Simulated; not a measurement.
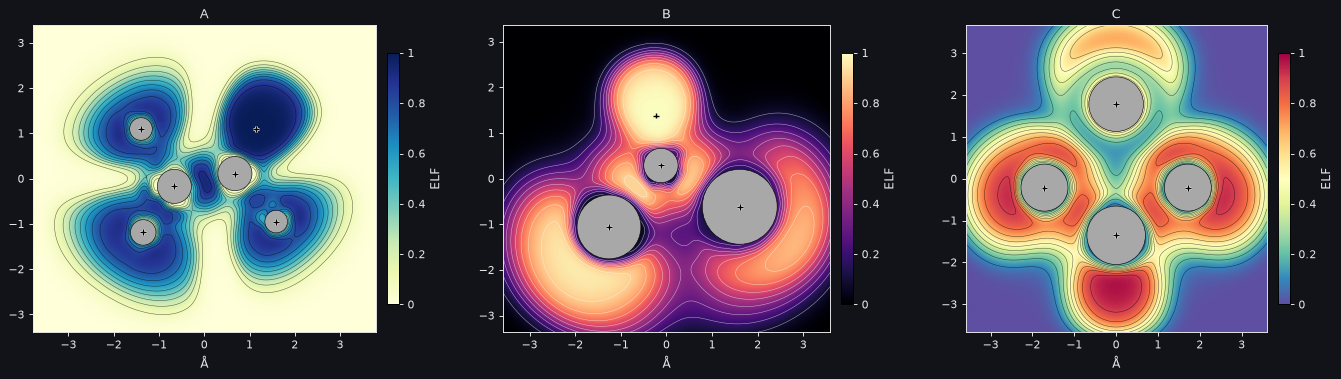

The electron localisation function of 3 systems, each on a plane through atoms (crosses mark nuclei in the plane; grey discs cover the cores).

All numbers below come from isolated molecule in a Gaussian basis; Kohn-Sham density functional theory, functional PBE0.

System 1: C$_{2}$HF$_{2}$O (SMILES [O-]/C(F)=C\F) (charge −1), the molecular plane. Geometry: r2SCAN-D4/def2-SVPD.

```xyz
6

C    -1.6843   -2.0660   -0.4742
C    -1.4872   -1.9814    0.8756
F    -0.3841   -1.9155   -1.1380
F    -2.5920   -2.0977    1.7250
O    -2.6472   -2.2304   -1.2183
H    -0.5463   -1.8288    1.3964
```

System 2: CHGeSi (charge −1, triplet), the molecular plane. Geometry: B3LYP-D3(BJ)/def2-SVPD; ⟨S²⟩ = 2.06, above the pure value of 2.00; the highest occupied orbital lies above zero, a sign that basis and functional describe the outermost electron poorly.

```yaml
atoms:
  - { symbol: C, position_ang: [-0.4587, -0.1193, -0.7919] }
  - { symbol: Ge, position_ang: [0.0585, 0.4150, 1.0107] }
  - { symbol: Si, position_ang: [-0.5990, -1.8712, -0.6476] }
  - { symbol: H, position_ang: [-0.5966, 0.5996, -1.6123] }
```

System 3: S$_{2}$SiSn (SMILES [Si]1#[S]#[Sn][S]1) (triplet), the molecular plane. Geometry: PBE0-D3(BJ)/def2-SVP; core potentials replace the inner electrons of Sn.

```json
{"atom": "S", "x (Å)": "-1.8385", "y (Å)": "2.1762", "z (Å)": "-0.5561"}
{"atom": "S", "x (Å)": "-0.9622", "y (Å)": "0.7554", "z (Å)": "2.4369"}
{"atom": "Si", "x (Å)": "-2.3477", "y (Å)": "0.8318", "z (Å)": "0.9168"}
{"atom": "Sn", "x (Å)": "0.2568", "y (Å)": "2.5748", "z (Å)": "0.9816"}
```

Question: Match each panel to its system.

Answer: Panel A is system 1, C$_{2}$HF$_{2}$O: the plane holds C, F, O and H. C–O (1.23 Å): the ELF peaks at about 0.85 between the atoms (a multiple bond). Panel B is system 2, CHGeSi: the plane holds C, Ge, Si and H. C–Si (1.76 Å): the ELF peaks at about 0.90 between the atoms, as expected for a covalent bond. Panel C is system 3, S$_{2}$SiSn: the plane holds S, Si and Sn. Si–S (2.06 Å): the ELF peaks at about 0.85 between the atoms, as expected for a covalent bond.

Timing: 3 timed runs behind this (inputs of 4 to 6 atoms) took 3.6 to 16 s of wall time each, on 2 threads of Arm Neoverse V1 or Arm Neoverse V2. Launch command: `dft run input.yaml --threads 2 --pin off --max-ram 4350MiB --events-out events.jsonl --progress --plain --runs-dir runs`. The hosts were shared, and the program was a development build.
